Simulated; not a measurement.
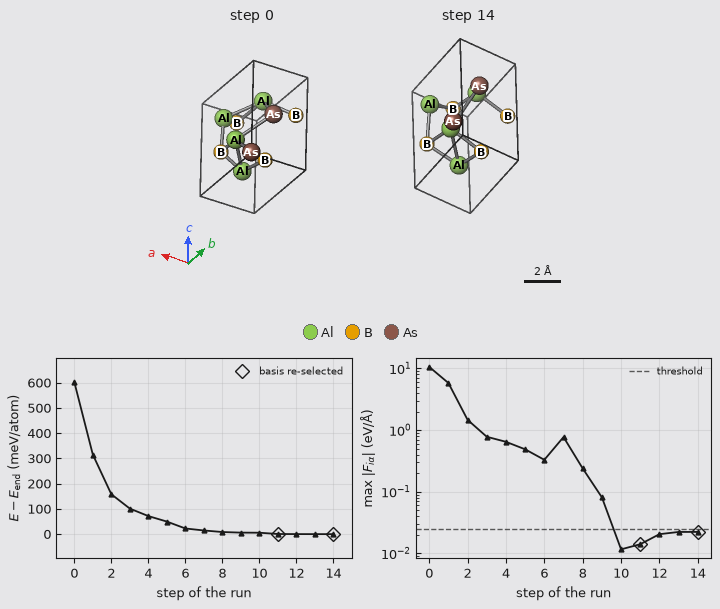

First and last geometry of a relaxation of solid Al$_{2}$B$_{2}$As (a generated structure, set up in P1) (coarse preliminary run), with the history of the run. The picture is a ball-and-stick view of the cell of the calculation, seen from a free direction.

Computed with an electronic-structure code, DFT PBE, scalar-relativistic, plane waves, PAW. Set-up: plane-wave cutoff 420 eV; k-point mesh 6 × 4 × 4; occupations gaussian; smearing width 0.2 eV; no spin polarisation; cell and atoms relaxed; force threshold 0.025 eV/Å; at most 60 steps.

**Did the run converge, and what did it change?**

It converged. An As atom moves most relative to the cell: 1.08 Å roughly along [3 1 1]. Largest moves by element: As 1.08 Å, B 0.75 Å, Al 0.39 Å. The drawn cell changes as follows: a 3.626 → 3.880 Å (+7.0 %), b 5.811 → 6.134 Å (+5.5 %), c 6.250 → 6.155 Å (−1.5 %), α 91.8° → 84.5°, β 91.4° → 80.9°, γ 88.9° → 81.2°; the volume changes by +8.4 %. Some distances before and after: Al–As 2.932 → 4.860 Å, As–B 2.338 → 3.850 Å, As–B 2.439 → 3.841 Å, As–B 2.638 → 3.842 Å. Among the angles between lasting bonds that change: Al–B–As 171.0° → 121.0°, Al–B–As 113.8° → 163.5°, Al–B–As 157.5° → 121.1°. The space group, which depends on the tolerance, stays P1 (No. 1). Over 12 accepted moves (14 points after the start) the energy falls by 603 meV per atom. The largest force component goes from 11 to 0.022 eV/Å. Pressure: 14.83 GPa at the start and 0.03 GPa at the end. The SCF was repeated twice at an unchanged geometry on a basis and grid sized afresh for the cell, which shifted the energy by 5.1 meV per atom at most.

Cost: the PBE cell relaxation behind this (10 atoms in its input) took 5.4 min of wall time on one thread of Intel Xeon Platinum 8488C (Sapphire Rapids), with a peak memory of 0.55 GiB. Command: `dft run input.yaml --threads 1 --pin off --max-ram 2560MiB --backend cpu --events-out ev --progress --plain --runs-dir out`. The host was shared, so the time is rough. The program was a development build.
